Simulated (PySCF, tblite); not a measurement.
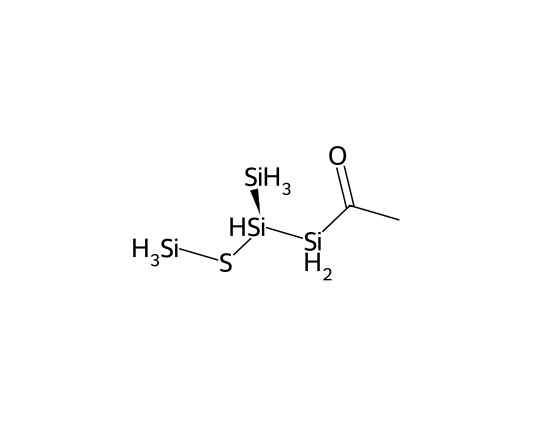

Skeletal drawing of a molecule.

Question: Write the SMILES.

Answer: CC(=O)[SiH2][Si@H]([SiH3])S[SiH3]

Question: What is the molecular formula?

Answer: C2H12OSSi4.

Question: An optimisation with GFN2-xTB gave a structure of which point group?

Answer: C1.

The parts below concern this one geometry. Atoms keep their numbers from picture to picture. Computed geometry: GFN2-xTB optimisation. A GFN2-xTB frequency run at this geometry shows a minimum.

### Charges

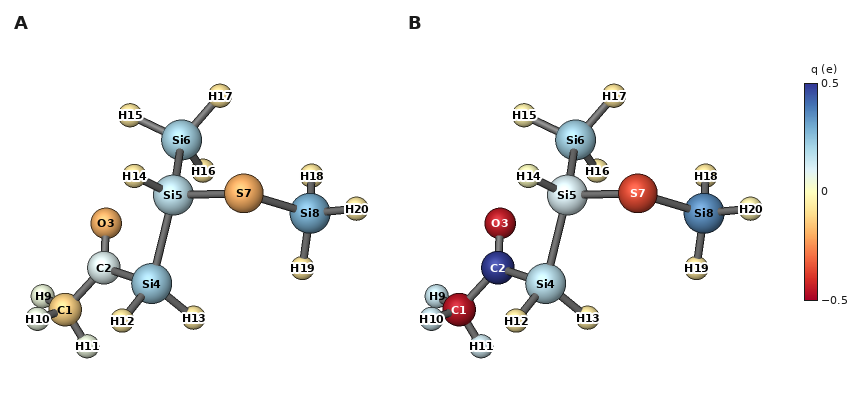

Atomic charges of one calculation by 2 schemes, on one colour scale. A GFN2-xTB frequency run at this geometry shows a minimum. Method: PBE0/pcSseg-1 (PySCF 2.14.0).

Question: The schemes are ESP-fitted, Hirshfeld. Which panel shows which?

Answer: A Hirshfeld, B ESP-fitted.

List the charges (e), one line for each set of equivalent atoms.

```tsv
atom	Hirshfeld	ESP-fitted
C1	−0.12	−0.45
C2	0.09	0.48
O3	−0.18	−0.44
Si4	0.22	0.17
Si5	0.16	0.10
Si6	0.20	0.21
S7	−0.19	−0.35
Si8	0.29	0.35
H9	0.05	0.14
H10	0.06	0.13
H11	0.06	0.13
H12	−0.07	−0.07
H13	−0.07	−0.06
H14	−0.07	0.00
H15	−0.07	−0.04
H16	−0.08	−0.06
H17	−0.08	−0.08
H18	−0.07	−0.07
H19	−0.08	−0.07
H20	−0.06	−0.03
```

### Electronic properties

A GFN2-xTB frequency run at this geometry shows a minimum. Properties computed with PBE0/pcSseg-1, gas phase (PySCF 2.14.0).

Question: What is the HOMO energy (Kohn–Sham orbital)?

Answer: −6.83 eV.

Question: Estimate the HOMO–LUMO gap.

Answer: 5.33 eV.

Question: Estimate the dipole moment.

Answer: 3.03 D.

### NMR shielding

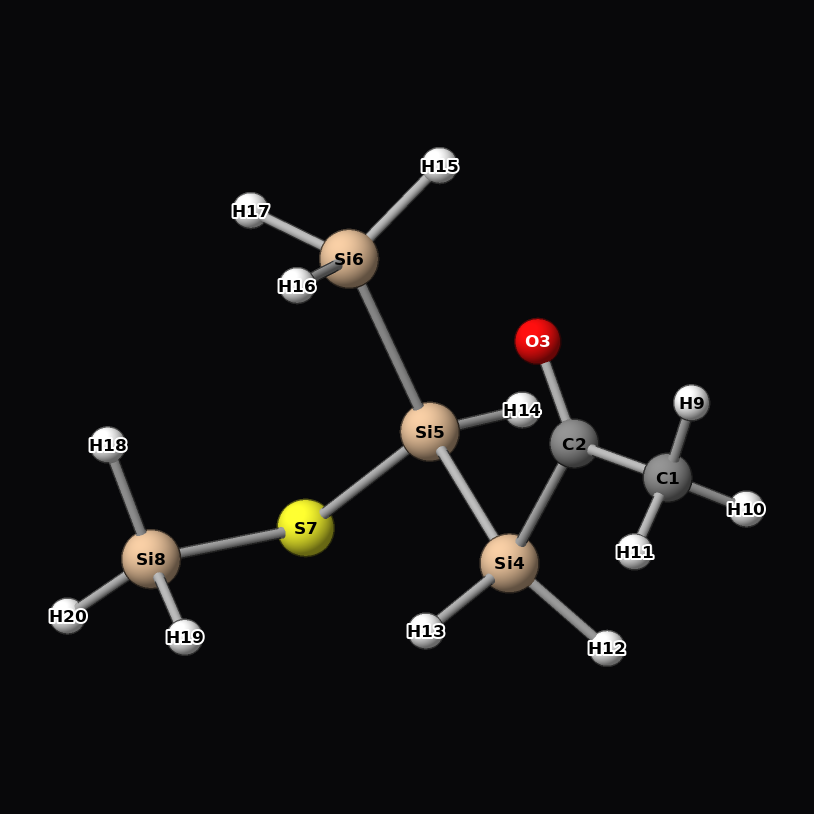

The questions are on isotropic NMR shieldings of the C atoms. A GFN2-xTB frequency run at this geometry shows a minimum. Level of theory: GIAO PBE0/pcSseg-1 NMR shielding, non-relativistic, gas phase (PySCF 2.14.0).

Give the isotropic NMR shieldings of the C atoms atom by atom.

```tsv
atom	σ (ppm)
C1	144.5
C2	−68.2
```

The geometry is semi-empirical. Around Si such bond lengths and angles can be off by a tenth of an ångström or more and by several degrees, and values that hang on the shape move with them.

Wall times with 20 atoms in the input: PBE0/pcSseg-1 NMR shielding in PySCF, 1.7 min, on one thread of Arm Neoverse N1. The times give a sense of scale. The hosts were shared, so the times are rough.
